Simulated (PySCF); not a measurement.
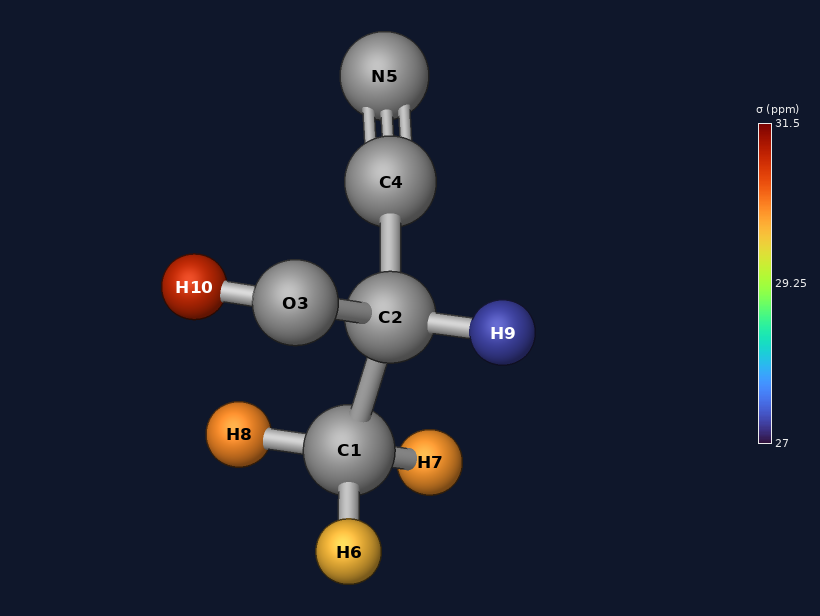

Atoms are coloured by their isotropic NMR shieldings (H only, the others grey). The geometry was computed by an optimisation with GFN2-xTB. No frequency run is at hand to confirm it as a minimum. Method: GIAO PBE0/pcSseg-1 NMR shielding, non-relativistic, gas phase (PySCF 2.14.0).

Which H atom is the most shielded (lowest chemical shift)?

H10 (31.00 ppm).

Which H atom is the least shielded (highest chemical shift)?

H9 (27.32 ppm).

How wide is the range of H shifts?

3.68 ppm.

List the isotropic NMR shieldings of the H atoms.

```json
{"atom": "H6", "σ (ppm)": "30.00"}
{"atom": "H7", "σ (ppm)": "30.22"}
{"atom": "H8", "σ (ppm)": "30.29"}
{"atom": "H9", "σ (ppm)": "27.32"}
{"atom": "H10", "σ (ppm)": "31.00"}
```

Run time: the PBE0/pcSseg-1 NMR shielding run behind this (10 atoms in its input) took 5.9 s of wall time on one thread (processor not recorded).
